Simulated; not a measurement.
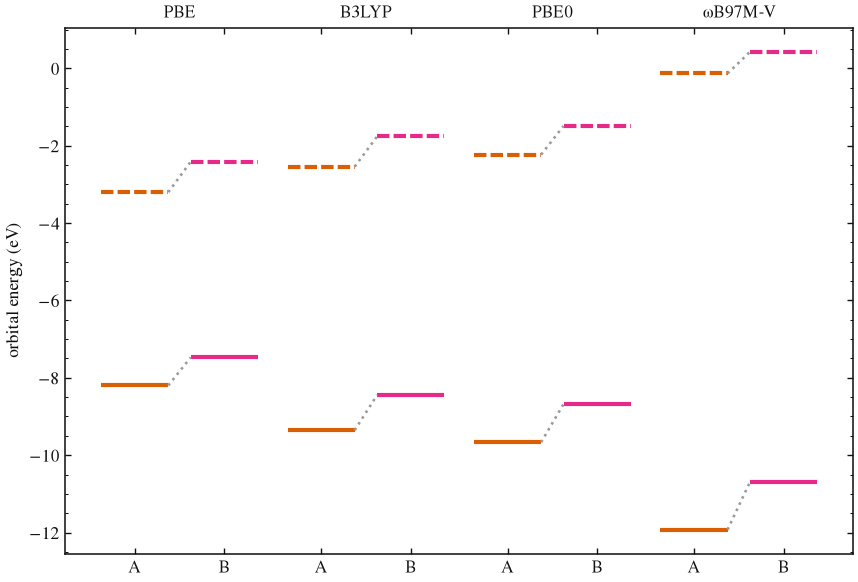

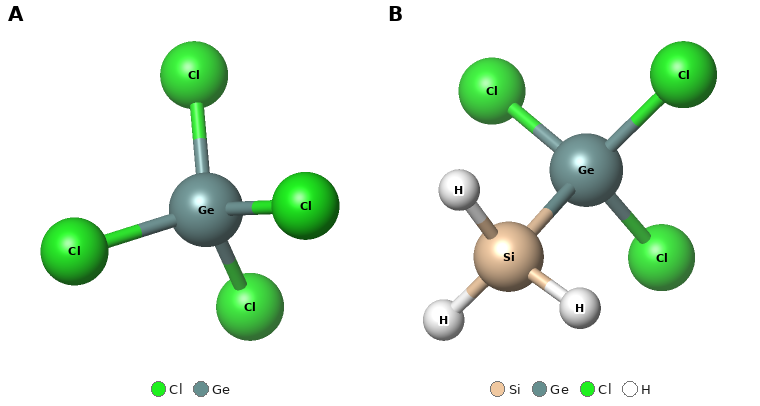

One change: A, GeCl₄ (SMILES [Cl][Ge]([Cl])([Cl])[Cl]), becomes B, GeSiH₃Cl₃ (SMILES [SiH3][Ge]([Cl])([Cl])[Cl]). Cl on Ge is replaced by SiH₃. HOMO (solid) and LUMO (dashed) computed in def2-TZVPP at PBE0-D4/def2-TZVP geometries, both minima by their frequencies, gas phase. Empty levels above zero depend strongly on the basis.

What does the change do to HOMO and LUMO?

Answer. PBE: the HOMO rises by 0.72 eV, the LUMO rises by 0.79 eV, and the separation goes from 5.00 to 5.06 eV. B3LYP: the HOMO rises by 0.91 eV, the LUMO rises by 0.78 eV, and the separation goes from 6.81 to 6.68 eV. PBE0: the HOMO rises by 0.99 eV, the LUMO rises by 0.74 eV, and the separation goes from 7.43 to 7.19 eV. ωB97M-V: the HOMO rises by 1.23 eV, the LUMO rises by 0.56 eV, and the separation goes from 11.79 to 11.12 eV.

Do the functionals agree on the effect?

Answer. They agree on the direction for both levels; the HOMO shift lies between 0.72 and 1.23 eV and the LUMO shift between 0.56 and 0.79 eV, while the separations themselves differ by up to 6.8 eV between functionals.
